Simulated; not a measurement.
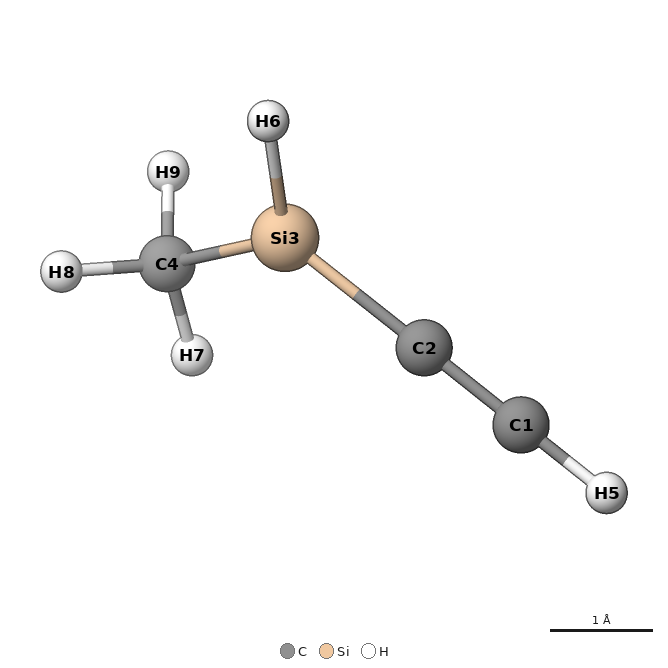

The view is orthographic, and the bar gives the scale. The species has charge +1 and is a spin singlet. The geometry was computed by an optimisation with PBE-D4/def2-SVP. No frequency run is at hand to confirm it as a minimum.

Write Cartesian coordinates in Å in the frame of the picture: x to the right, y up, z towards the viewer, origin at the mean of the atomic positions.

```xyz
9
C3H5Si
C    2.18  -1.24   0.96
C    1.23  -0.48   0.75
Si  -0.14   0.60   0.44
C   -1.30   0.34  -0.95
H    3.02  -1.91   1.14
H   -0.31   1.74   1.38
H   -1.05  -0.56  -1.55
H   -2.34   0.26  -0.55
H   -1.29   1.25  -1.60
```

The run behind this (9 atoms in its input) needed 7.5 s (wall time) on 2 threads of Intel Xeon at 2.3 GHz. The host was shared, so the time is rough. The program was a development build.
